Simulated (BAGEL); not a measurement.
**A workflow on BSiN2H5 (SMILES N[SiH]1BN1)**

We compute a single-point energy (HF/def2-SVP), then a single-point energy (NEVPT2(2,2)/def2-SVP) of BSiN2H5. 

The results are computed with BAGEL 1.2.2.

2 further runs of the same task are left out: 2 set aside as unsound or not needed.

## (1) The system as given

BSiN2H5: 9 atoms, total charge 0, spin state singlet. As SMILES, `N[SiH]1BN1`. Geometry: relaxed at PBE0-D4/def2-TZVP. This is one conformer, not always the lowest.

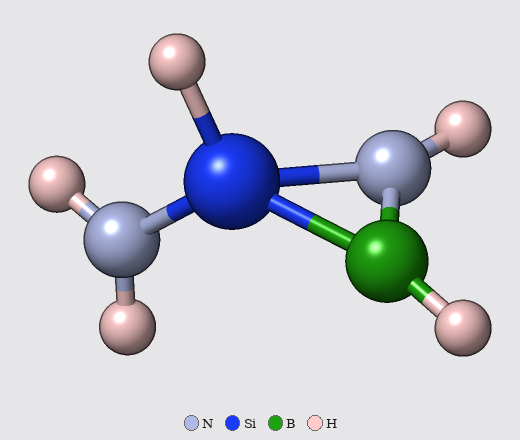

Viewed from a chosen angle; nitrogen light blue, silicon blue, boron green, hydrogen pink.

## (2) A single-point energy at HF/def2-SVP (density fitting with svp-jkfit) (run 1)

input.json

```json
{ "bagel": [

{
  "title": "molecule",
  "basis": "svp",
  "df_basis": "svp-jkfit",
  "angstrom": "true",
  "geometry": [
    { "atom": "N", "xyz": [   -0.637816,    1.588125,    0.218194 ] },
    { "atom": "Si", "xyz": [    0.258900,    0.175500,    0.530500 ] },
    { "atom": "B", "xyz": [   -0.233900,   -1.625800,    0.110200 ] },
    { "atom": "N", "xyz": [    0.650500,   -0.971600,   -0.738400 ] },
    { "atom": "H", "xyz": [   -0.221316,    2.503325,    0.212894 ] },
    { "atom": "H", "xyz": [   -1.561816,    1.577325,   -0.177306 ] },
    { "atom": "H", "xyz": [    1.441200,    0.620900,    1.305200 ] },
    { "atom": "H", "xyz": [   -0.741300,   -2.702400,    0.114400 ] },
    { "atom": "H", "xyz": [    1.134000,   -1.211600,   -1.592900 ] }
  ]
},
{
  "title": "hf"
},
{
  "title": "print",
  "file": "orbitals.molden",
  "orbitals": "true"
}

]}
```

Started as:

```
$ BAGEL_NUM_THREADS=1 BAGEL input.json > input.out
```

Standard output:

```text
* using 1 threads per process

  ===============================================================
  ===============================================================

  *** Geometry ***

  { "atom" : "N", "xyz" : [     -1.205298,      3.001121,      0.412327 ] },
  { "atom" : "Si", "xyz" : [      0.489250,      0.331647,      1.002500 ] },
  { "atom" : "B", "xyz" : [     -0.442007,     -3.072317,      0.208248 ] },
  { "atom" : "N", "xyz" : [      1.229267,     -1.836058,     -1.395374 ] },
  { "atom" : "H", "xyz" : [     -0.418227,      4.730599,      0.402311 ] },
  { "atom" : "H", "xyz" : [     -2.951404,      2.980712,     -0.335060 ] },
  { "atom" : "H", "xyz" : [      2.723473,      1.173331,      2.466471 ] },
  { "atom" : "H", "xyz" : [     -1.400854,     -5.106796,      0.216185 ] },
  { "atom" : "H", "xyz" : [      2.142949,     -2.289592,     -3.010145 ] },

  Number of auxiliary basis functions:      447

  Since a DF basis is specified, we compute 2- and 3-index integrals:
    o Being stored without compression. Storage requirement is 0.026 GB

  Number of basis functions:       85
  Number of electrons      :       38

    * METHOD: MOLECULE                             0.20

  *** RHF ***

  === Nuclear Repulsion ===
   149.9618811232

      * DIIS with orbital gradients will be used.

  === RHF iteration (svp) ===
      0       -425.01693122          0.02120675           0.05
      1       -425.18144653          0.01335241           0.05
      2       -425.25522129          0.00159928           0.05
      3       -425.25694460          0.00064546           0.05
      4       -425.25714824          0.00011167           0.05
      5       -425.25715693          0.00003618           0.05
      6       -425.25715805          0.00001265           0.05
      7       -425.25715829          0.00000344           0.05
      8       -425.25715831          0.00000114           0.05
      9       -425.25715832          0.00000044           0.07
     10       -425.25715832          0.00000015           0.06
     11       -425.25715832          0.00000004           0.05
     12       -425.25715832          0.00000001           0.05
     13       -425.25715832          0.00000000           0.05
    * SCF iteration converged.

    * Permanent dipole moment:
           (   -0.030736,    -0.543853,     0.532157) a.u.

    * METHOD: HF                                   0.90

    * METHOD: PRINT                                0.03

  ===============================================================
```

Wall time 1.5 s (1 thread of AMD EPYC 7R43 (Zen 3), shared host); peak memory 0.15 GiB.

## (3) The energy at NEVPT2(2,2)/def2-SVP (density fitting with svp-jkfit) (run 2)

job.json

```json
{ "bagel" : [

{
  "title" : "molecule",
  "basis" : "svp",
  "df_basis" : "svp-jkfit",
  "angstrom" : true,
  "geometry" : [
    { "atom" : "N", "xyz" : [      -0.637816,       1.588125,       0.218194 ] },
    { "atom" : "Si", "xyz" : [       0.258900,       0.175500,       0.530500 ] },
    { "atom" : "B", "xyz" : [      -0.233900,      -1.625800,       0.110200 ] },
    { "atom" : "N", "xyz" : [       0.650500,      -0.971600,      -0.738400 ] },
    { "atom" : "H", "xyz" : [      -0.221316,       2.503325,       0.212894 ] },
    { "atom" : "H", "xyz" : [      -1.561816,       1.577325,      -0.177306 ] },
    { "atom" : "H", "xyz" : [       1.441200,       0.620900,       1.305200 ] },
    { "atom" : "H", "xyz" : [      -0.741300,      -2.702400,       0.114400 ] },
    { "atom" : "H", "xyz" : [       1.134000,      -1.211600,      -1.592900 ] }
  ]
},

{
  "title" : "hf"
},

{
  "title" : "casscf",
  "nstate" : 1,
  "nact" : 2,
  "nclosed" : 18,
  "active" : [10, 28],
  "maxiter" : 200,
  "natocc" : true
},

{
  "title" : "nevpt2",
  "nstate" : 1,
  "nact" : 2,
  "nclosed" : 18,
  "active" : [10, 28],
  "maxiter" : 200,
  "natocc" : true,
  "ncore" : 8
},

{
  "title" : "print",
  "file" : "orbitals.molden",
  "orbitals" : true
}

]}
```

Started as:

```
$ BAGEL_NUM_THREADS=1 BAGEL job.json > job.out
```

Standard output:

```text
* using 1 threads per process

  ===============================================================
  ===============================================================

  *** Geometry ***

  { "atom" : "N", "xyz" : [     -1.205298,      3.001121,      0.412327 ] },
  { "atom" : "Si", "xyz" : [      0.489250,      0.331647,      1.002500 ] },
  { "atom" : "B", "xyz" : [     -0.442007,     -3.072317,      0.208248 ] },
  { "atom" : "N", "xyz" : [      1.229267,     -1.836058,     -1.395374 ] },
  { "atom" : "H", "xyz" : [     -0.418227,      4.730599,      0.402311 ] },
  { "atom" : "H", "xyz" : [     -2.951404,      2.980712,     -0.335060 ] },
  { "atom" : "H", "xyz" : [      2.723473,      1.173331,      2.466471 ] },
  { "atom" : "H", "xyz" : [     -1.400854,     -5.106796,      0.216185 ] },
  { "atom" : "H", "xyz" : [      2.142949,     -2.289592,     -3.010145 ] },

  Number of auxiliary basis functions:      447

  Since a DF basis is specified, we compute 2- and 3-index integrals:
    o Being stored without compression. Storage requirement is 0.026 GB

  Number of basis functions:       85
  Number of electrons      :       38

    * METHOD: MOLECULE                             0.20

  *** RHF ***

  === Nuclear Repulsion ===
   149.9618811232

      * DIIS with orbital gradients will be used.

  === RHF iteration (svp) ===
      0       -425.01693122          0.02120675           0.05
      1       -425.18144653          0.01335241           0.05
      2       -425.25522129          0.00159928           0.05
      3       -425.25694460          0.00064546           0.05
      4       -425.25714824          0.00011167           0.05
      5       -425.25715693          0.00003618           0.05
      6       -425.25715805          0.00001265           0.05
      7       -425.25715829          0.00000344           0.05
      8       -425.25715831          0.00000114           0.05
      9       -425.25715832          0.00000044           0.07
     10       -425.25715832          0.00000015           0.05
     11       -425.25715832          0.00000004           0.05
     12       -425.25715832          0.00000001           0.05
     13       -425.25715832          0.00000000           0.05
    * SCF iteration converged.

    * Permanent dipole moment:
           (   -0.030736,    -0.543853,     0.532157) a.u.

    * METHOD: HF                                   0.90

  ---------------------------
      CASSCF calculation
  ---------------------------

    ==== Active orbitals : =====
         Orbital 10
         Orbital 28
    ============================

    * nstate   :      1
    * nclosed  :     18
    * nact     :      2
    * nvirt    :     65
  === CASSCF iteration (svp) ===

    * Using the second-order algorithm

      0  0      -425.25719197     1.22e-05      0.02

      1  0      -425.26025559     4.30e-04      0.21

      2  0      -425.26898144     5.52e-04      0.28

      3  0      -425.27044626     2.57e-04      0.37

      4  0      -425.27080074     1.24e-04      0.33

      5  0      -425.27085177     4.51e-05      0.34

      6  0      -425.27085436     1.95e-05      0.30

      7  0      -425.27085448     8.50e-06      0.35

      8  0      -425.27085449     3.50e-06      0.36

      9  0      -425.27085450     1.41e-06      0.37

     10  0      -425.27085450     5.61e-07      0.37

     11  0      -425.27085450     2.23e-07      0.36

     12  0      -425.27085450     8.84e-08      0.33

     13  0      -425.27085450     3.50e-08      0.33

     14  0      -425.27085450     1.39e-08      0.24

     15  0      -425.27085450     5.49e-09      0.22

    * Second-order optimization converged. *

     guess   0:   closed 1.                   open ..

  === FCI iteration ===

      0  0      -425.25699600     8.04e-02      0.00
      1  0      -425.27085110     9.56e-04      0.00
      2  0 *    -425.27085450     2.61e-16      0.00

     * ci vector, state   0, <S^2> = 0.0000
       2.     0.9963053746
       .2    -0.0858813162

    * METHOD: CASSCF                               4.88

    * freezing 8 orbitals

  === DF-NEVPT2 calculation ===

    * 3-index integral transformation done
    * assembly done

      NEVPT2 correlation energy:   -0.4953641843      0.15

          (+0)     -0.4152370204
          (+0)'    -0.0314516019
          (+1)     -0.0077828599
          (+1)'    -0.0000000000
          (+2)     -0.0002460038
          (-1)     -0.0347154894
          (-1)'     0.0000000000
          (-2)     -0.0059312089

      NEVPT2 total energy:       -425.7662186804

    * METHOD: NEVPT2                               0.25

    * METHOD: PRINT                                0.03

  ===============================================================
```

It took 6.9 s on 1 thread of AMD EPYC 7R43 (Zen 3), shared host; peak memory 0.15 GiB.

## (4) Summary of results

| quantity | value |
| --- | --- |
| run 1, HF/def2-SVP: total energy | -425.25716 Eh |
| run 1, HF/def2-SVP: dipole moment | 1.94 D |
| run 1, HF/def2-SVP: HOMO energy | -9.25 eV |
| run 1, HF/def2-SVP: LUMO energy | 3.73 eV |
| run 1, HF/def2-SVP: HOMO–LUMO gap | 12.98 eV |
| run 2, NEVPT2(2,2)/def2-SVP: total energy | -425.76622 Eh |
